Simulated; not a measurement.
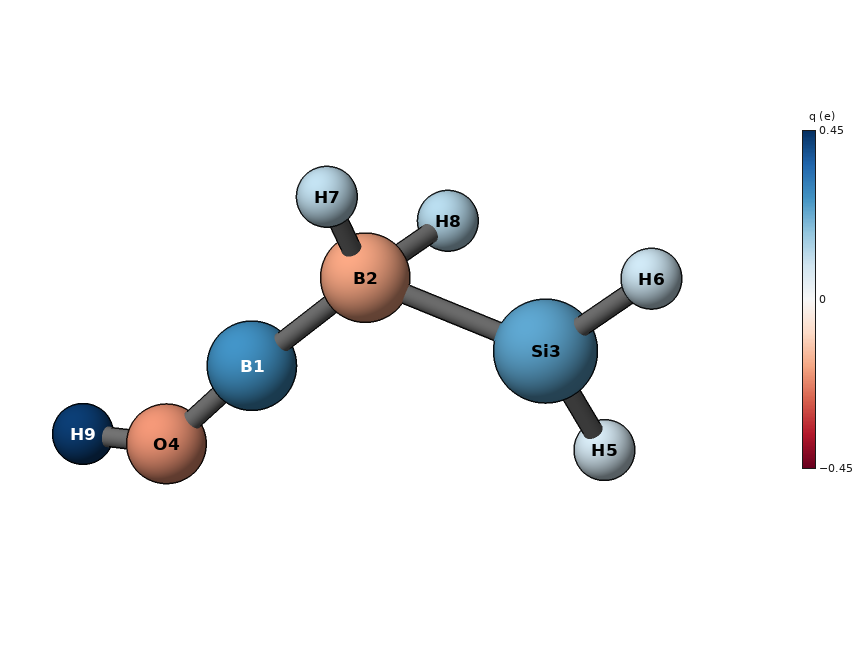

Atoms are coloured by their Mulliken charges. Charge +1, singlet. Computed geometry: PBE0-D4/def2-TZVP optimisation. No frequency run is at hand to confirm it as a minimum. Method: RKS PBE0-D4/def2-TZVP.

Q: Which atom carries the highest charge (most positive or least negative)?

A: H9 (0.43 e).

Q: And the lowest?

A: O4 (−0.20 e).

List the Mulliken charges.

| atom | value (e) |
| --- | --- |
| B1 | 0.28 |
| B2 | −0.18 |
| Si3 | 0.24 |
| O4 | −0.20 |
| H5 | 0.09 |
| H6 | 0.10 |
| H7 | 0.12 |
| H8 | 0.13 |
| H9 | 0.43 |

Mulliken values depend strongly on the basis set and can even reverse the polarity of a bond.

Timing: the PBE0-D4/def2-TZVP run behind this (9 atoms in its input) took 33 s (wall time) on 2 threads of Arm Neoverse V1. The host was shared with other jobs. The program was a development build.
